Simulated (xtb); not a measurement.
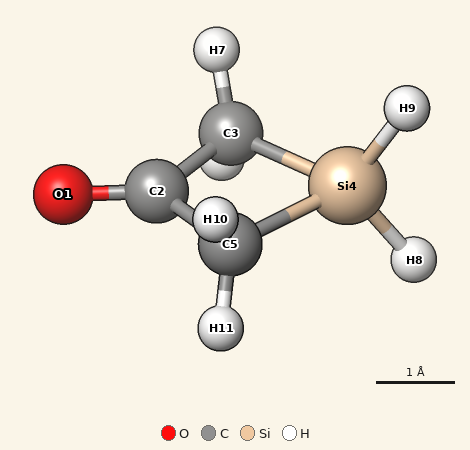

Fig. 1: The structure (ball-and-stick view, seen at a tilt; atoms are numbered from 1 in the order of the input). Bond lengths as drawn: C–C 1.52 Å, C–H 1.09 Å, C–O 1.20 Å, C–Si 1.91 Å and H–Si 1.46 Å.

# Frequency calculation of C$_{3}$H$_{6}$OSi (part 1 of 2)

System: C$_{3}$H$_{6}$OSi, SMILES O=C1C[SiH2]C1.
Method: GFN2-xTB (xtb 6.7.1).

The geometry was optimised with GFN2-xTB.

What the program printed
```
* xtb version 6.7.1
   ID    Z sym.   atoms
    1    8 o      1
    2    6 c      2, 3, 5
    3   14 si     4
    4    1 h      6-11

           -------------------------------------------------
          |                Calculation Setup                |
           -------------------------------------------------

          program call               : xtb coord --hess --input xtb.inp
          coordinate file            : coord
          omp threads                :                     1

molecular fragmentation (1/2 indicates fragments):
11111111211
# atoms in fragment 1/2:    10     1
 fragment masses (1/2) :       85.16        1.01
CMA distance (Bohr)    :   4.990
constraining FC (au)   :  0.0500

           -------------------------------------------------
          |                 G F N 2 - x T B                 |
           -------------------------------------------------

      * Hamiltonian:
        H0-scaling (s, p, d)           1.850000    2.230000    2.230000
        zeta-weighting                 0.500000
      * Dispersion:
        s8                             2.700000
        a1                             0.520000
        a2                             5.000000
        s9                             5.000000
      * Repulsion:
        kExp                           1.500000    1.000000
        rExp                           1.000000
      * Coulomb:
        alpha                          2.000000
        third order                    shell-resolved
        anisotropic                    true
        a3                             3.000000
        a5                             4.000000
        cn-shift                       1.200000
        cn-exp                         4.000000
        max-rad                        5.000000

          ...................................................
          :                      SETUP                      :
          :.................................................:
          :  # basis functions                  32          :
          :  # atomic orbitals                  31          :
          :  # shells                           17          :
          :  # electrons                        28          :
          :  max. iterations                   250          :
          :  Hamiltonian                  GFN2-xTB          :
          :  restarted?                      false          :
          :  GBSA solvation                  false          :
          :  PC potential                    false          :
          :  electronic temp.          300.0000000     K    :
          :  accuracy                    1.0000000          :
          :  -> integral cutoff          0.2500000E+02      :
          :  -> integral neglect         0.1000000E-07      :
          :  -> SCF convergence          0.1000000E-05 Eh   :
          :  -> wf. convergence          0.1000000E-03 e    :
          :  Broyden damping             0.4000000          :
          :  net charge                          0          :
          :  unpaired electrons                  0          :
          ...................................................

 iter      E             dE          RMSdq      gap      omega  full diag
   1    -15.2979544 -0.152980E+02  0.630E+00    4.63       0.0  T
   2    -15.3986394 -0.100685E+00  0.232E+00    3.76       1.0  T
   3    -15.4076391 -0.899967E-02  0.236E+00    4.15       1.0  T
   4    -15.4142412 -0.660207E-02  0.790E-01    4.01       1.0  T
   5    -15.4141138  0.127326E-03  0.473E-01    3.98       1.0  T
   6    -15.4144250 -0.311136E-03  0.117E-01    4.00       1.0  T
   7    -15.4144878 -0.627909E-04  0.697E-02    3.97       1.0  T
   8    -15.4144917 -0.394971E-05  0.108E-02    3.97       2.8  T
   9    -15.4144918 -0.964555E-07  0.375E-03    3.97       8.0  T
  10    -15.4144918  0.166714E-07  0.283E-03    3.97      10.7  T
  11    -15.4144918 -0.302454E-07  0.785E-04    3.97      38.4  T
  12    -15.4144918 -0.346116E-09  0.142E-04    3.97     212.4  T

   *** convergence criteria satisfied after 12 iterations ***

         #    Occupation            Energy/Eh            Energy/eV
      -------------------------------------------------------------
         1        2.0000           -0.7549667             -20.5437
       ...           ...                  ...                  ...
         8        2.0000           -0.5135770             -13.9751
         9        2.0000           -0.4738036             -12.8929
        10        2.0000           -0.4719922             -12.8436
        11        2.0000           -0.4453575             -12.1188
        12        2.0000           -0.4197622             -11.4223
        13        2.0000           -0.4010488             -10.9131
        14        2.0000           -0.3863769             -10.5138 (HOMO)
        15                         -0.2403827              -6.5411 (LUMO)
        16                         -0.2184587              -5.9446
        17                         -0.1898352              -5.1657
        18                         -0.1686722              -4.5898
        19                         -0.0972051              -2.6451
       ...                                ...                  ...
        31                          0.7012164              19.0811
      -------------------------------------------------------------
                  HL-Gap            0.1459941 Eh            3.9727 eV
             Fermi-level           -0.3133798 Eh           -8.5275 eV

 SCC (total)                   0 d,  0 h,  0 min,  0.029 sec
 SCC setup                      ...        0 min,  0.000 sec (  0.441%)
 Dispersion                     ...        0 min,  0.000 sec (  0.267%)
 classical contributions        ...        0 min,  0.000 sec (  0.095%)
 integral evaluation            ...        0 min,  0.002 sec (  7.267%)
 iterations                     ...        0 min,  0.020 sec ( 69.414%)
 molecular gradient             ...        0 min,  0.006 sec ( 21.827%)
 printout                       ...        0 min,  0.000 sec (  0.611%)

         :::::::::::::::::::::::::::::::::::::::::::::::::::::
         ::                     SUMMARY                     ::
         :::::::::::::::::::::::::::::::::::::::::::::::::::::
         :: total energy             -15.236848505270 Eh    ::
         :: gradient norm              0.000048690902 Eh/a0 ::
         :: HOMO-LUMO gap              3.972702768066 eV    ::
         ::.................................................::
         :: SCC energy               -15.414486189784 Eh    ::
         :: -> isotropic ES            0.041985031164 Eh    ::
         :: -> anisotropic ES          0.001224094768 Eh    ::
         :: -> anisotropic XC          0.005151985951 Eh    ::
         :: -> dispersion             -0.006400953096 Eh    ::
         :: repulsion energy           0.177637684514 Eh    ::
         :: add. restraining           0.000000000000 Eh    ::
         :: total charge               0.000000000000 e     ::
         :::::::::::::::::::::::::::::::::::::::::::::::::::::

           -------------------------------------------------
          |                Numerical Hessian                |
           -------------------------------------------------
step length          :   0.00500
SCC accuracy         : 100.00000
Hessian scale factor :   1.00000
frozen atoms in %    :   0.00000    0
RMS gradient         :   0.00005
estimated CPU  time      0.01 min

writing file <hessian>.

 projected vibrational frequencies (cm⁻¹)
eigval :       -0.00    -0.00    -0.00    -0.00     0.00     0.00
eigval :      -28.76   422.91   431.15   442.53   462.15   489.72
eigval :      558.10   612.59   714.96   762.65   764.74   775.71
eigval :      882.83   908.11  1077.15  1084.56  1156.44  1164.15
eigval :     1416.69  1419.72  1812.00  2297.67  2303.57  2988.03
eigval :     2991.03  3001.61  3003.40
           -------------------------------------------------
          |                Property Printout                |
           -------------------------------------------------

    * Orbital Energies and Occupations

         #    Occupation            Energy/Eh            Energy/eV
      -------------------------------------------------------------
         1        2.0000           -0.7549672             -20.5437
         2        2.0000           -0.7055638             -19.1994
         3        2.0000           -0.6090912             -16.5742
         4        2.0000           -0.6004596             -16.3393
         5        2.0000           -0.5494623             -14.9516
         6        2.0000           -0.5381665             -14.6443
         7        2.0000           -0.5178123             -14.0904
         8        2.0000           -0.5135768             -13.9751
         9        2.0000           -0.4738039             -12.8929
        10        2.0000           -0.4719923             -12.8436
        11        2.0000           -0.4453581             -12.1188
        12        2.0000           -0.4197626             -11.4223
        13        2.0000           -0.4010492             -10.9131
        14        2.0000           -0.3863766             -10.5138 (HOMO)
        15                         -0.2403823              -6.5411 (LUMO)
        16                         -0.2184592              -5.9446
        17                         -0.1898357              -5.1657
        18                         -0.1686726              -4.5898
        19                         -0.0972057              -2.6451
        20                         -0.0778542              -2.1185
        21                          0.0913776               2.4865
        22                          0.1593673               4.3366
        23                          0.1634627               4.4480
        24                          0.2105721               5.7300
        25                          0.2142395               5.8298
       ...                                ...                  ...
        31                          0.7012159              19.0811
      -------------------------------------------------------------
                  HL-Gap            0.1459943 Eh            3.9727 eV
             Fermi-level           -0.3133795 Eh           -8.5275 eV

     #   Z          covCN         q      C6AA      α(0)
     1   8 o        0.856    -0.358    20.851     6.122
     2   6 c        3.146     0.235    22.879     7.825
     3   6 c        3.723    -0.201    24.578     7.080
     4  14 si       3.923     0.460    97.703    18.903
     5   6 c        3.723    -0.201    24.578     7.080
     6   1 h        0.925     0.050     2.318     2.381
     7   1 h        0.925     0.050     2.315     2.380
     8   1 h        0.919    -0.068     4.573     3.345
     9   1 h        0.919    -0.069     4.577     3.346
    10   1 h        0.925     0.050     2.315     2.380
    11   1 h        0.925     0.050     2.318     2.381

 Mol. C6AA /au·bohr⁶  :       1535.501464
 Mol. C8AA /au·bohr⁸  :      47099.761618
 Mol. α(0) /au        :         63.221549

Wiberg/Mayer (AO) data.
largest (>0.10) Wiberg bond orders for each atom

 ---------------------------------------------------------------------------
     #   Z sym  total        # sym  WBO       # sym  WBO       # sym  WBO
```

Time and hardware: the xtb run behind this (11 atoms in its input) took 0.89 s of wall time on one thread of Intel Xeon at 2.5 GHz (Skylake/Cascade Lake). Launch command: `xtb coord --hess --input xtb.inp | tee run.log`. The host was shared with other jobs.
